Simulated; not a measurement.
# GeH4O: what the fields show

Input file:

```
crystal:
  periodic: [false, false, false]
  atoms:
    - { symbol: Ge, position_ang: [0.0, 0.0, 0.0] }
    - { symbol: H, position_ang: [0.0, 0.0, 1.55] }
    - { symbol: H, position_ang: [1.4616, 0.0, -0.5162] }
    - { symbol: O, position_ang: [-0.8337, 1.4443, -0.5894] }
    - { symbol: H, position_ang: [-1.7915, 1.2136, -0.8118] }
    - { symbol: H, position_ang: [-0.73, -1.2648, -0.5162] }
basis:
  gaussian: { orbitals: def2-SVP }
hamiltonian:
  xc: hf
relax:
  f_tol: 0.02
  max_steps: 40
output:
  orbitals: {}
```

Command:

```sh
dft run input.yaml --threads 1 --pin off --max-ram 2048MiB --backend cpu --events-out ev --progress --plain --runs-dir out
```

The fields are those of the run's last geometry, not of the input's.

These are results of RHF/def2-SVP, not measurements.

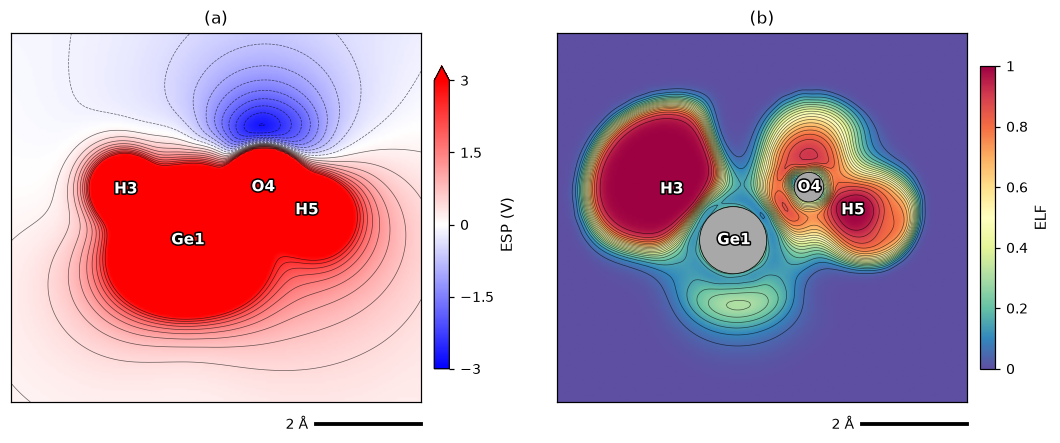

Figure 1. (a) electrostatic potential; (b) ELF on the plane of atoms Ge1, O4 and H5. Grey discs cover the atomic cores in the ELF map.

**Interpret the plot.**

- Atoms in the plane: Ge, H and O.
- Ge–O (1.77 Å): the ELF peaks at about 0.85 in the valence shell of O, 0.6 Å from its nucleus, and is about 0.30 at the midpoint.
- O–H (0.94 Å): the ELF climbs to about 1 towards the hydrogen, as it does in any bond to H; a covalent bond by its length.
- Ge–H (1.53 Å): the ELF climbs to about 1 towards the hydrogen.
- The ELF also peaks beside O4, away from the bonds: lone-pair regions.
- In this plane, outside the dense part of the molecule, the potential is most negative (−2.7 V) near O4.

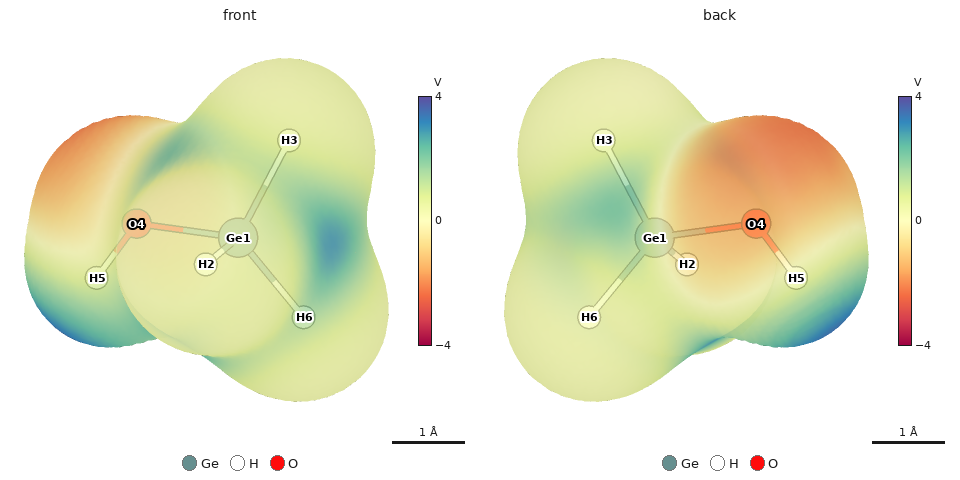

Figure 2. The molecular electrostatic potential painted on the density surface at 0.004 e/bohr³, seen from the front and from behind; red is negative and blue positive.

**Describe the electrostatic potential map.**

The most negative region (about −2.2 V) lies over O4, the most positive (about +3.3 V) over H5. O4 is a likely acceptor of a hydrogen bond.

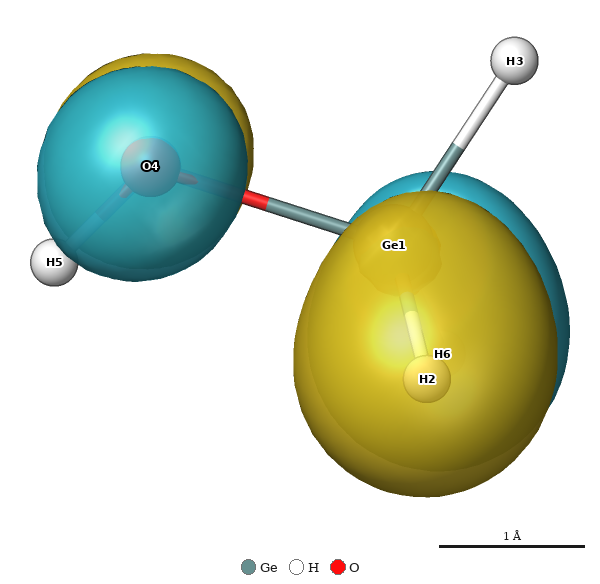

Figure 3. The HOMO at ±0.15 Å⁻³ᐟ² (yellow and cyan are the two phases), seen across its widest extent.

**Where does this orbital lie, and at what energy?**

Its weight (Hirshfeld) is mainly on O4 (about 30 %), Ge1 (about 25 %), H2 (about 20 %) and H6 (about 20 %). Its energy is −12.17 eV.

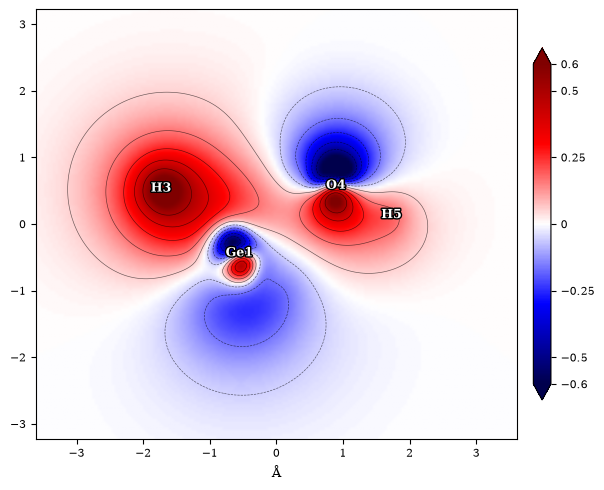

Figure 4. The HOMO−1 on the plane of atoms Ge1, O4 and H5 (values in Å⁻³ᐟ²; the overall sign is arbitrary).

**What is the character of this orbital?**

By Hirshfeld shares it lies mainly on Ge1 (about 35 %), H3 (about 25 %), O4 (about 15 %), H2 (about 10 %) and H6 (about 10 %). Its energy is −12.69 eV.

The run behind this (6 atoms in its input) needed 6.2 s on one thread of AMD EPYC 7R43 (Zen 3), with a peak memory of 0.13 GiB. The host was shared with other jobs. The program was a development build.
